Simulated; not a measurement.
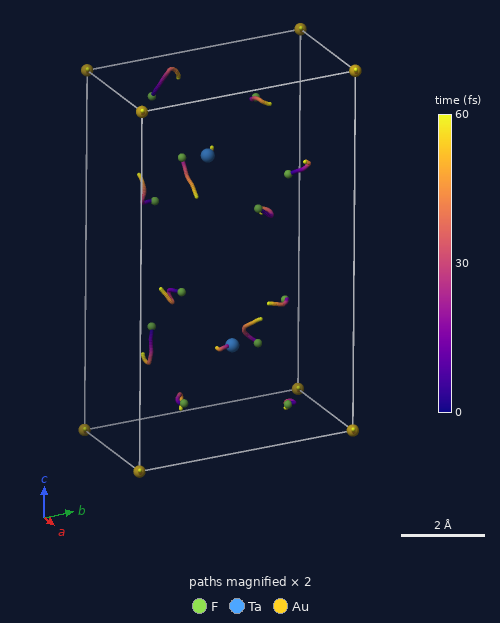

Molecular dynamics of a 15-atom cell of Ta$_{2}$AuF$_{12}$, 60 fs long. Dots mark each atom's position at evenly spaced times, coloured by time; spheres stand at the starting positions. The excursions are magnified 2 times. Seen slightly off an axis in the reduced simulation cell.

Level of theory: DFT, PAW plane waves, PBE. Settings: plane-wave cutoff 420 eV; k-point mesh 2 × 3 × 3; cold smearing 0.15 eV; Langevin thermostat (NVT); set temperature 900 K; time step 1.5 fs.

What do the traces tell about the motion?

Answer. Root-mean-square distances from the starting positions over the second half, with the common drift of all atoms taken out: F 0.33 Å, Ta 0.14 Å, Au 0.08 Å. The run lasts only 60 fs, too short to tell vibration from diffusion.

Limits of the set-up: the k-point mesh may be coarse for a cell with partly filled bands; an odd number of electrons was run without spin polarisation, which fails if the electron would localise.

Cost: the run behind this (15 atoms in its input) took 7.2 min of wall time on 2 threads of Arm Neoverse V1. The command was `dft run input.yaml --threads 2 --pin off --max-ram 2560MiB --backend cpu --events-out ev --progress --plain --runs-dir out`. The host was shared, so the time is rough. The program was a development build.
